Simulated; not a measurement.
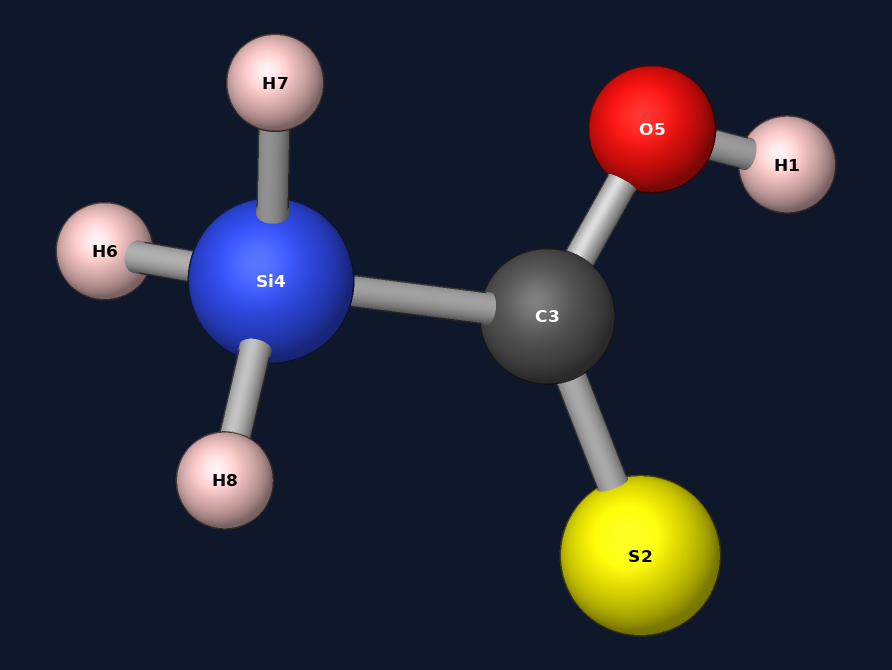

The questions are on Mulliken charges. The computed structure is the end point of a PBE0-D4/def2-TZVP optimisation. Method: RKS PBE0-D4/def2-TZVP.

Give the Mulliken charges atom by atom.

| atom | value (e) |
| --- | --- |
| H1 | 0.31 |
| S2 | −0.26 |
| C3 | 0.09 |
| Si4 | 0.17 |
| O5 | −0.31 |
| H6 | 0.00 |
| H7 | −0.01 |
| H8 | 0.01 |

Mulliken values depend strongly on the basis set and can even reverse the polarity of a bond.

Timing: the PBE0-D4/def2-TZVP vibrational analysis behind this (8 atoms in its input) took 65 s of wall time on 4 threads of Arm Neoverse V1. The host was shared, and the program was a development build.
